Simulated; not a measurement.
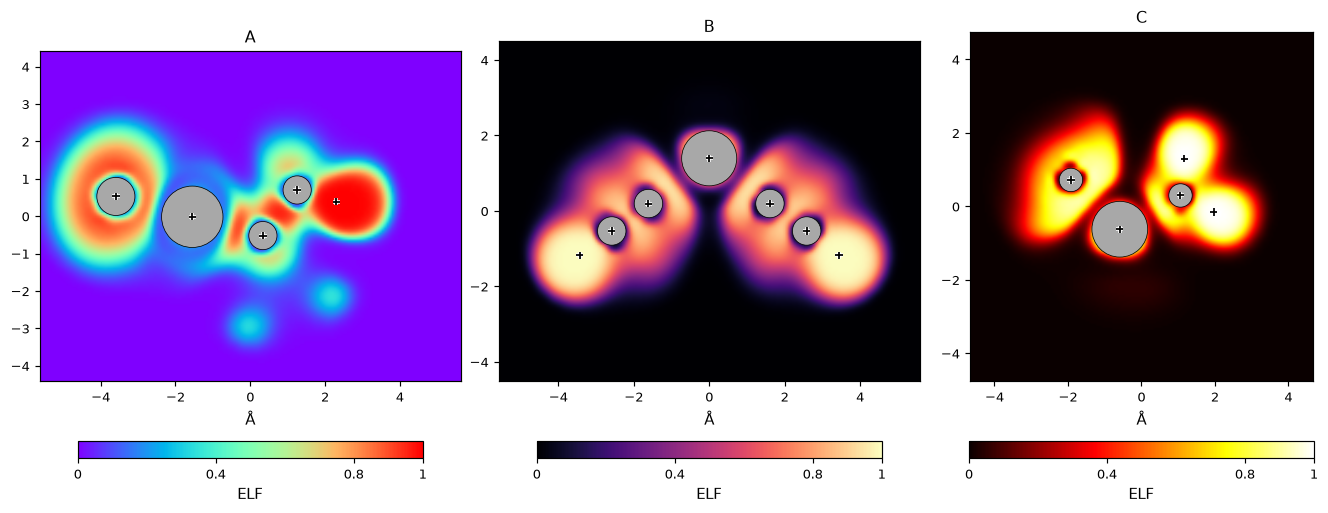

The electron localisation function of 3 systems, each on a plane through atoms (crosses mark nuclei in the plane; grey discs cover the cores).

All numbers below come from RKS PBE0-D4/def2-TZVPP.

System 1: H₇N₃OTi, the plane of atoms N1, Ti2 and N4. Geometry: PBE0-D4/def2-TZVP.

```yaml
atoms:
  - { symbol: N, position_ang: [-1.5454, 0.4238, -0.6963] }
  - { symbol: Ti, position_ang: [0.1437, 0.1737, 0.1128] }
  - { symbol: N, position_ang: [-0.0934, -1.1658, 1.4265] }
  - { symbol: N, position_ang: [1.2858, -0.4315, -1.2641] }
  - { symbol: O, position_ang: [0.8280, 1.6738, 0.8523] }
  - { symbol: H, position_ang: [-2.3856, 0.6857, -0.1995] }
  - { symbol: H, position_ang: [-1.7328, 0.3371, -1.6837] }
  - { symbol: H, position_ang: [-0.8108, -1.8752, 1.3979] }
  - { symbol: H, position_ang: [0.4229, -1.2233, 2.2928] }
  - { symbol: H, position_ang: [1.9329, 0.1770, -1.7467] }
  - { symbol: H, position_ang: [1.5161, -1.3965, -1.4509] }
  - { symbol: H, position_ang: [0.5155, 2.5662, 0.9928] }
```

System 2: C₄H₂F₂Ti (SMILES C#[C][Ti]([F])([F])[C]#C), the plane of atoms C2, Ti3 and C6. Geometry: PBE0-D4/def2-TZVP.

```yaml
atoms:
  - { symbol: C, position_ang: [0.7845, -2.5839, 0.4377] }
  - { symbol: C, position_ang: [0.5997, -1.5078, -0.0946] }
  - { symbol: Ti, position_ang: [0.2937, 0.2717, -0.9721] }
  - { symbol: F, position_ang: [-0.7047, 0.0647, -2.3794] }
  - { symbol: F, position_ang: [1.8219, 0.9948, -1.3741] }
  - { symbol: C, position_ang: [-0.6623, 1.4177, 0.3705] }
  - { symbol: C, position_ang: [-1.2406, 2.1098, 1.1841] }
  - { symbol: H, position_ang: [0.9450, -3.5281, 0.9089] }
  - { symbol: H, position_ang: [-1.7487, 2.7149, 1.9018] }
```

System 3: C₃H₇ClZn, the plane of atoms C1, C2 and Zn4. Geometry: PBE0-D4/def2-TZVP.

| atom | x (Å) | y (Å) | z (Å) |
| --- | --- | --- | --- |
| C | -1.2227 | -0.4973 | 0.4777 |
| C | 0.0775 | 0.2823 | 0.3108 |
| C | 1.2545 | -0.6518 | 0.0489 |
| Zn | -0.0720 | 1.6715 | -1.0548 |
| Cl | -0.2335 | 3.1745 | -2.5327 |
| H | -2.0686 | 0.1461 | 0.7319 |
| H | -1.4884 | -1.0463 | -0.4304 |
| H | -1.1238 | -1.2396 | 1.2801 |
| H | 0.2726 | 0.8290 | 1.2412 |
| H | 2.2077 | -0.1205 | -0.0083 |
| H | 1.1325 | -1.2098 | -0.8840 |
| H | 1.3412 | -1.3933 | 0.8535 |

> Match each panel to its system.

Panel A is system 3, C₃H₇ClZn: the plane holds C, Zn, Cl and H. C–C (1.53 Å): the ELF peaks at about 0.95 between the atoms, as expected for a covalent bond. Panel B is system 2, C₄H₂F₂Ti: the plane holds C, Ti and H. C–C (1.21 Å): the ELF peaks at about 0.85 between the atoms (a multiple bond). Panel C is system 1, H₇N₃OTi: the plane holds N, Ti and H. Ti–N (1.89 Å): the ELF peaks at about 0.90 in the valence shell of N, 0.6 Å from its nucleus, and is about 0.35 at the midpoint.

Timing: 3 timed runs behind this (PBE0-D4/def2-TZVPP single point; inputs of 9 to 12 atoms) took 3.6 to 6 s of wall time each, on 4 threads of Intel Xeon Platinum 8259CL or Intel Xeon Platinum 8488C. Launch command: `dft run in.yaml --threads 4 --pin off --events-out ev --progress --plain --max-ram 11315MiB`. The hosts were shared with other jobs. The program was a development build.
